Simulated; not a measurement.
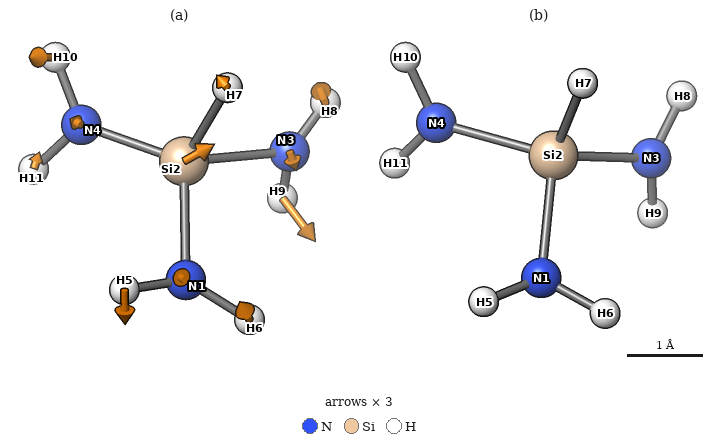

The structure of SiN$_{3}$H$_{7}$ before (left) and after (right) a relaxation, at one scale. The orange arrows give the displacements, magnified 3 times.

The picture is a ball-and-stick view, seen at a tilt.

Computed with RKS LC-wPBE/aug-cc-pVTZ.

Input
```yaml
crystal:
  periodic: [false, false, false]
  atoms:
    - {symbol: N, position_ang: [-1.256387, 1.017109, -0.033360]}
    - {symbol: Si, position_ang: [0.197378, 0.132805, -0.102492]}
    - {symbol: N, position_ang: [0.499789, -0.372270, 1.554821]}
    - {symbol: N, position_ang: [0.303551, -0.765638, -1.316186]}
    - {symbol: H, position_ang: [-1.493151, 1.269280, -0.967082]}
    - {symbol: H, position_ang: [-1.579853, 1.396514, 0.847731]}
    - {symbol: H, position_ang: [1.435746, 1.093171, -0.112304]}
    - {symbol: H, position_ang: [1.209077, -0.578443, 1.979878]}
    - {symbol: H, position_ang: [-0.239974, -1.004380, 1.858802]}
    - {symbol: H, position_ang: [1.103253, -1.069520, -1.784127]}
    - {symbol: H, position_ang: [-0.515250, -1.480554, -1.559122]}
basis:
  gaussian: {orbitals: aug-cc-pVTZ}
hamiltonian: {xc: {name: LC-wPBE}}
relax: {f_tol: 0.0001, max_steps: 3}
output: {forces: true}
```

Run as
```bash
dft run in.yaml --threads 4 --pin off --events-out ev --progress --plain --max-ram 10444MiB
```

> Describe what moved and what it gained.

The relaxation stopped without meeting its thresholds, so the last structure isn't shown to be converged. The input was poor on purpose: steps. H9 moves most after the best rigid fit: 0.26 Å. By element the largest moves are H 0.26 Å, Si 0.17 Å, N 0.12 Å. Among the contacts that change: Si2–N4 1.514 → 1.705 Å, N3–H8 0.852 → 1.003 Å, N4–H11 1.114 → 1.008 Å, Si2–H7 1.567 → 1.491 Å. Among the angles between lasting bonds that change: H5–N1–H6 130.2° → 113.5°, Si2–N1–H5 107.2° → 121.3°, N3–Si2–H7 92.6° → 105.9°. After 2 geometry steps the energy has fallen by 54.7 kcal/mol. Largest force component: 12 eV/Å at the start, 0.37 eV/Å at the end.

The run behind this (11 atoms in its input) lasted 20 s of wall time on 4 threads of Arm Neoverse V1. The host was shared, and the program was a development build.
